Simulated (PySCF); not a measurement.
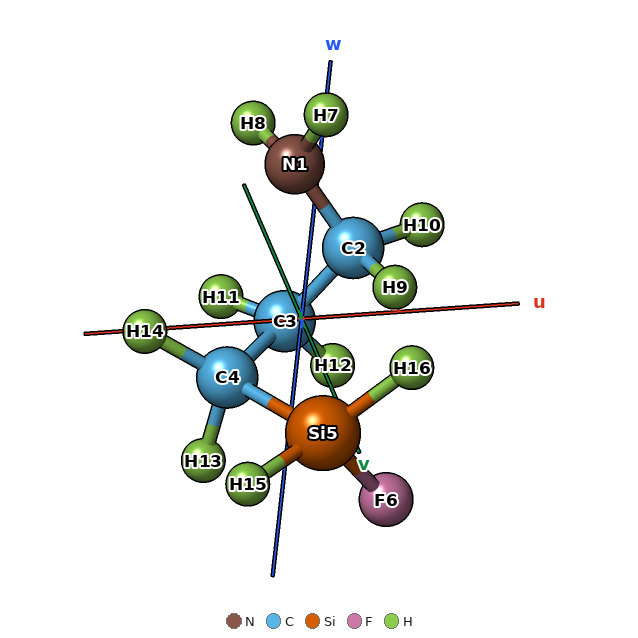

The lines u, v and w are the principal axes of the static dipole polarisability. Geometry: a distorted geometry made from a computed GFN2-xTB structure, not a minimum. Level of theory: CAM-B3LYP/def2-SVPD (PySCF 2.14.0).

Question: Along which axis is the molecule most polarisable, and along which least?

Answer: Most along w, least along v.

Question: Give the three principal values.

Answer: u 79.6, v 73.3, w 88.1 bohr³; mean 80.4, anisotropy 12.9 bohr³.

Time and hardware: the TDDFT CAM-B3LYP/def2-SVPD run behind this (16 atoms in its input) took 61 s (wall time) on one thread of Arm Neoverse N1, with a peak memory of 0.97 GiB. The host was shared, so the time is rough.
